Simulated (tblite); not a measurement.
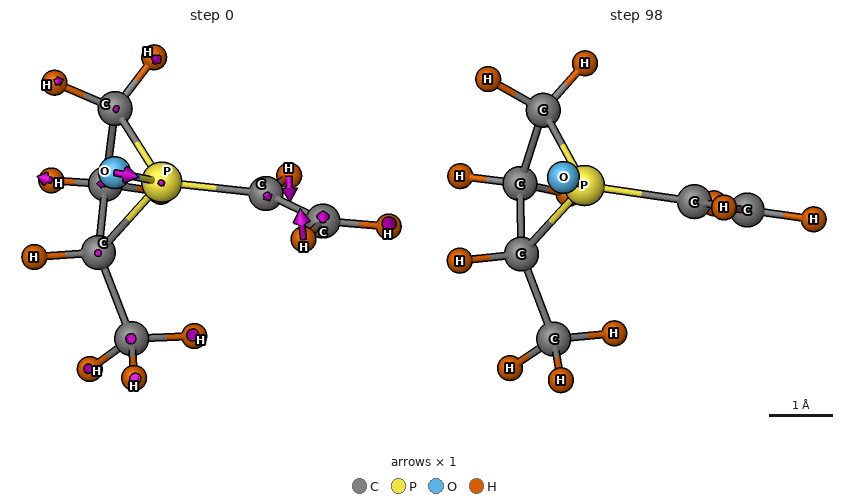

The structure of C6H11OP before (left) and after (right) a relaxation, at one scale. The purple arrows give the displacements, at their true length.

Style: ball-and-stick. Shown from a free direction.

Method: GFN2-xTB geometry optimisation, gas phase (tblite). 

> What changed between the two?

Over 98 geometry steps the energy falls by 96.4 kJ/mol. The atom that moves furthest after the best rigid fit is an H atom (0.54 Å). By element the largest moves are H 0.54 Å, O 0.45 Å, C 0.25 Å, P 0.09 Å. Among the contacts that change: C–P 1.708 → 1.811 Å, C–P 1.793 → 1.858 Å, C–P 1.805 → 1.868 Å, O–P 1.500 → 1.465 Å. Among the angles between lasting bonds that change: C–P–O 132.3° → 115.1°, O–P–C 104.6° → 121.2°, O–P–C 105.6° → 121.3°.

Timing: the GFN2-xTB geometry optimisation behind this (19 atoms in its input) took 0.69 s on one thread of Arm Neoverse V1, with a peak memory of 0.18 GiB. The host was shared, so the time is rough.
